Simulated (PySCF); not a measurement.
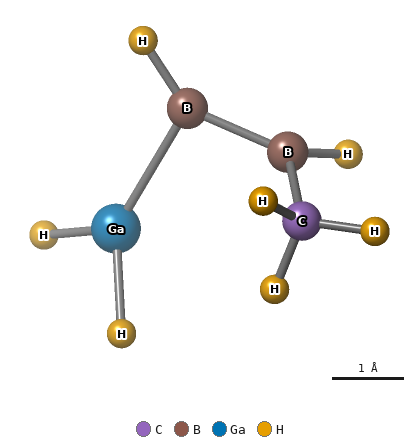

Figure 1. The input geometry (ball-and-stick view, seen at a tilt). Sticks mark near contacts. Bond lengths as drawn: B–B 1.58 Å, B–C 1.60 Å, B–Ga 2.14 Å, B–H 1.17 to 1.18 Å, C–H 1.09 to 1.10 Å and Ga–H 1.62 to 1.63 Å.

CH₇B₂Ga: excited-state calculation

The run: excited-state calculation of CH₇B₂Ga, SMILES CB[BH][GaH2]. Method and program: TDDFT (TPSSh)/6-31G*, RKS (PySCF 2.14.0).

The geometry comes from this level: GFN2-xTB.

**The input (job.py)**
```python
# CB[BH][GaH2]
from pyscf import gto, dft, tdscf

system = gto.Mole()
system.atom = '''
C       -1.133650       1.141640       0.226540
B       -0.850150      -0.368550       0.661680
B        0.626890      -0.762110       1.044990
Ga       1.496710      -0.826350      -0.911120
H       -0.557930       1.884600       0.775730
H       -0.826740       1.214480      -0.825690
H       -2.182970       1.422520       0.272860
H       -1.712760      -1.133830       0.403430
H        1.338520      -0.934850       1.956130
H        1.292770       0.298870      -2.062580
H        2.509290      -1.936440      -1.541970
'''
system.basis = '6-31g*'
system.charge = 0
system.max_memory = 1860
system.verbose = 3
system.spin = 0
system.build()

calc0 = dft.RKS(system, xc='tpssh')
calc0.grids.level = 4
calc0.conv_tol = 0.001
calc0.kernel()

e_tot = calc0.e_tot
print(f'total energy: {e_tot:.8f} hartree')

td = calc0.TDDFT()
td.nstates = 3
td.kernel()
td.analyze()
roots = td.e * 27.211386
osc = td.oscillator_strength()
print('state   eV      nm      f')
for i, (w, f) in enumerate(zip(roots, osc), 1):
    print('%3d %9.4f %8.1f %9.5f' % (i, w, 1239.842 / w, f))
```

Run on 1 thread of Arm Neoverse V2, 24 GiB of memory available, shared host.

Run as:
```bash
OMP_NUM_THREADS=1 python job.py
```

**What the program printed**
```
converged SCF energy = -2016.51072909046
total energy: -2016.51072909 hartree
Excitation energies (eV)
[3.09414454 4.07549734 4.56369003]

** Singlet excitation energies and oscillator strengths **
state   eV      nm      f
  1    3.0941    400.7   0.00382
  2    4.0755    304.2   0.00462
  3    4.5637    271.7   0.03840
```

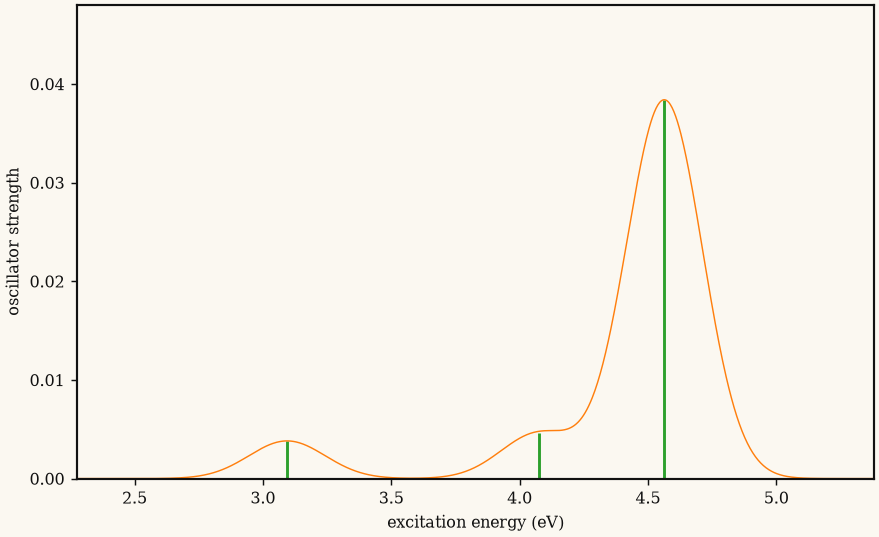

Figure 2. Computed excitations as sticks (degenerate states added up, dark ones marked on the axis), with a Gaussian envelope of 0.35 eV full width at half maximum, scaled to the tallest. Of the 3 states the lowest lies at 3.09 eV (f = 0.004); the strongest line is at 4.56 eV, or 272 nm (f = 0.038).

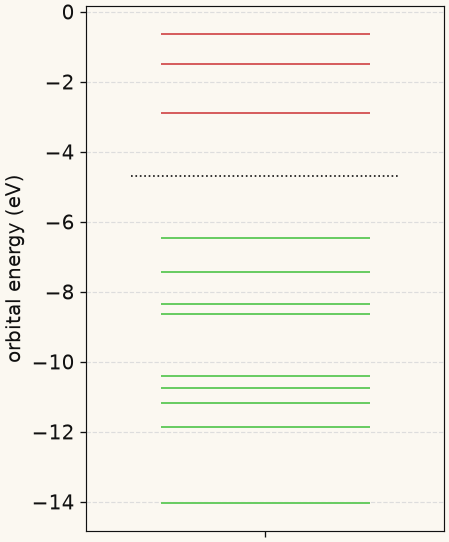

Figure 3. Orbital energies near the frontier; the dotted line parts filled from empty levels, and levels within 0.02 eV of each other stand side by side. Highest filled −6.47 eV, lowest empty −2.88 eV, 3.59 eV apart.

**Summary**

- outcome: converged
- total energy: −2016.510729 hartree
- basis functions: 88
- HOMO: −6.47 eV
- LUMO: −2.88 eV
- dipole moment: 1.03 D
- lowest excitation: 3.09 eV
- wall time: 16 min
- peak memory: 0.89 GiB
